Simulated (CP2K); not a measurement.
**GFN2-xTB run of CH5AlFNO (SMILES N[C](O)(F)[AlH2])**

Aim: the vertical ionisation energy of CH5AlFNO at GFN2-xTB, from 2 runs. 

The results are computed with CP2K 2026.2.

5 further runs of the same task are left out: 5 set aside as unsound or not needed.

## (1) Starting point

The species is CH5AlFNO (10 atoms), meant as a singlet with charge 0. SMILES: `N[C](O)(F)[AlH2]`. The shape comes from a force field and isn't a relaxed structure. This is one conformer, not always the lowest.

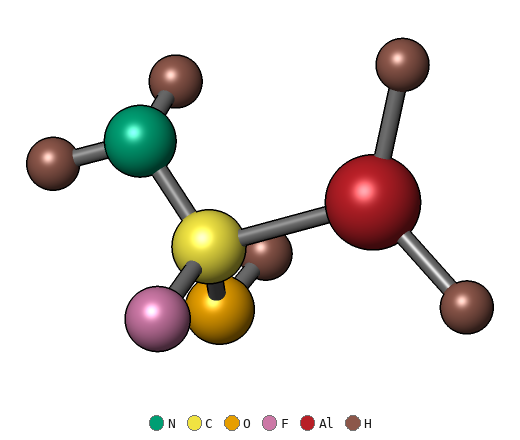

The structure, seen from a chosen angle (nitrogen teal, carbon yellow, oxygen amber, fluorine pink, aluminium red, hydrogen brown).

## (2) A single-point energy at GFN2-xTB

molecule.xyz reads:

```xyz
10

N     -0.829700     1.103600     0.121200
C     -0.311500    -0.149600     0.477000
O     -1.108400    -1.195400    -0.066000
F     -0.224500    -0.246400     1.852500
Al     1.605600    -0.274500    -0.155600
H     -0.919900     1.237200    -0.934700
H     -1.837600     1.183100     0.460100
H     -1.015300    -1.094800    -1.047500
H      2.261400     0.961400    -0.904400
H      2.463100    -1.575800     0.200400
```

molecule.inp reads:

```
&GLOBAL
 PROJECT_NAME molecule
 RUN_TYPE ENERGY
 PRINT_LEVEL MEDIUM
&END GLOBAL

&FORCE_EVAL
 METHOD Quickstep
 &DFT
  &QS
   METHOD XTB
   EPS_DEFAULT 1.0E-10
   &XTB
    GFN_TYPE TBLITE
    &TBLITE
     METHOD GFN2
    &END TBLITE
    CHECK_ATOMIC_CHARGES F
   &END XTB
  &END QS
  &POISSON
   PERIODIC NONE
   POISSON_SOLVER ANALYTIC
  &END POISSON
  ! SCF settings
  &SCF
   SCF_GUESS ATOMIC
   EPS_SCF 1.0E-07
   MAX_SCF 150
   ADDED_MOS 8
   &DIAGONALIZATION
    ALGORITHM STANDARD
   &END DIAGONALIZATION
   &MIXING
    METHOD DIRECT_P_MIXING
    ALPHA 0.4
   &END MIXING
  &END SCF
  ! extra output
  &PRINT
   &MOMENTS
    PERIODIC F
    REFERENCE COM
    MAX_MOMENT 1
   &END MOMENTS
   &MO ON
    ENERGIES T
    OCCUPATION_NUMBERS T
    NDIGITS 6
    &EACH
     QS_SCF 0
    &END EACH
    ADD_LAST NUMERIC
   &END MO
   &HIRSHFELD OFF
   &END HIRSHFELD
  &END PRINT
 &END DFT
 ! atoms, cell and kinds
 &SUBSYS
  &CELL
   ABC 16.3 14.8 14.9
   PERIODIC NONE
  &END CELL
  &TOPOLOGY
   COORD_FILE_NAME molecule.xyz
   COORD_FILE_FORMAT XYZ
   &CENTER_COORDINATES
   &END CENTER_COORDINATES
  &END TOPOLOGY
 &END SUBSYS
&END FORCE_EVAL
```

Command:

```bash
OMP_NUM_THREADS=1 cp2k.psmp -i molecule.inp -o molecule.out
```

Output:

```text
CP2K| version string:                                       CP2K version 2026.2
[...]
 GLOBAL| Method name                                                        CP2K
[...]
 GLOBAL| Run type                                                         ENERGY
[...]
                             - Atoms:                                         10
[...]
                             - Spherical basis functions:                     30
[...]
 Number of electrons:                                                         30
[...]
  *** SCF run converged in    19 steps ***
[...]
  Fermi energy:                                                -0.28769700926751
[...]
 TB_DIPOLE| Moment [Debye]          0.03596448       1.06493688      -3.12014160
 TB_DIPOLE| Derivative [a.u.]       0.00000000       0.00000000       0.00000000
[...]
 ENERGY| Total FORCE_EVAL ( QS ) energy [hartree]            -17.426631115074677
[...]
```

It took 1.3 s on 1 thread of AMD EPYC 7R43 (Zen 3), shared host; peak memory 0.18 GiB.

## (3) The doublet cation at the same level

molecule.xyz is that of step 2.

job.inp reads:

```
&GLOBAL
   PROJECT_NAME job
   RUN_TYPE ENERGY
   PRINT_LEVEL MEDIUM
&END GLOBAL

&FORCE_EVAL
   METHOD Quickstep
   &DFT
      CHARGE 1
      MULTIPLICITY 2
      SPIN_POLARIZED T
      &QS
         METHOD XTB
         EPS_DEFAULT 1.0E-10
         &XTB
            GFN_TYPE TBLITE
            &TBLITE
               METHOD GFN2
            &END TBLITE
            CHECK_ATOMIC_CHARGES F
         &END XTB
      &END QS
      ! isolated system
      &POISSON
         PERIODIC NONE
         POISSON_SOLVER ANALYTIC
      &END POISSON
      ! SCF settings
      &SCF
         SCF_GUESS ATOMIC
         EPS_SCF 1.0E-07
         MAX_SCF 150
         ADDED_MOS 2
         &DIAGONALIZATION
            ALGORITHM STANDARD
         &END DIAGONALIZATION
         &MIXING
            METHOD DIRECT_P_MIXING
            ALPHA 0.4
         &END MIXING
      &END SCF
      &PRINT
         &MOMENTS
            PERIODIC F
            REFERENCE COM
            MAX_MOMENT 1
         &END MOMENTS
         &MO ON
            ENERGIES T
            OCCUPATION_NUMBERS T
            NDIGITS 6
            &EACH
               QS_SCF 0
            &END EACH
            ADD_LAST NUMERIC
         &END MO
         &HIRSHFELD OFF
         &END HIRSHFELD
      &END PRINT
   &END DFT
   &SUBSYS
      ! vacuum box
      &CELL
         ABC 16.3 14.8 14.9
         PERIODIC NONE
      &END CELL
      &TOPOLOGY
         COORD_FILE_NAME molecule.xyz
         COORD_FILE_FORMAT XYZ
         &CENTER_COORDINATES
         &END CENTER_COORDINATES
      &END TOPOLOGY
   &END SUBSYS
&END FORCE_EVAL
```

Command:

```bash
OMP_NUM_THREADS=1 cp2k.psmp -i job.inp -o job.out
```

Output:

```text
CP2K| version string:                                       CP2K version 2026.2
[...]
 GLOBAL| Method name                                                        CP2K
[...]
 GLOBAL| Run type                                                         ENERGY
[...]
                             - Atoms:                                         10
[...]
                             - Spherical basis functions:                     30
[...]
 Number of electrons:                                                         15
[...]
  *** SCF run converged in    31 steps ***
[...]
  Fermi energy:                                                -0.61353479370727
[...]
 TB_DIPOLE| Moment [Debye]          0.95260043       1.51585787      -4.64940235
 TB_DIPOLE| Derivative [a.u.]       0.00000000       0.00000000       0.00000000
[...]
 ENERGY| Total FORCE_EVAL ( QS ) energy [hartree]            -16.928789509029752
[...]
```

Wall time 1.3 s (1 thread of AMD EPYC 7R43 (Zen 3), shared host); peak memory 0.18 GiB.

## (4) Results

At GFN2-xTB:

| quantity | value |
| --- | --- |
| singlet CH5AlFNO: total energy | -17.42663 Eh |
| singlet CH5AlFNO: dipole moment (from atomic charges alone) | 3.30 D |
| singlet CH5AlFNO: HOMO energy | -10.39 eV |
| singlet CH5AlFNO: LUMO energy | -6.93 eV |
| singlet CH5AlFNO: HOMO–LUMO gap | 3.45 eV |
| doublet cation: total energy | -16.92879 Eh |
| doublet cation: HOMO energy (highest over α and β) | -16.76 eV |
| doublet cation: LUMO energy (lowest over α and β) | -16.63 eV |
| vertical ionisation energy (to the doublet cation) | 13.547 eV |

What this shows: Removing an electron at fixed nuclei costs 13.55 eV (1307 kJ/mol). No empirical shift is applied, and without it xTB methods put this difference several eV too high. The dipole (singlet CH5AlFNO) comes from point charges on the atoms alone, without atomic dipoles, so it is partial.
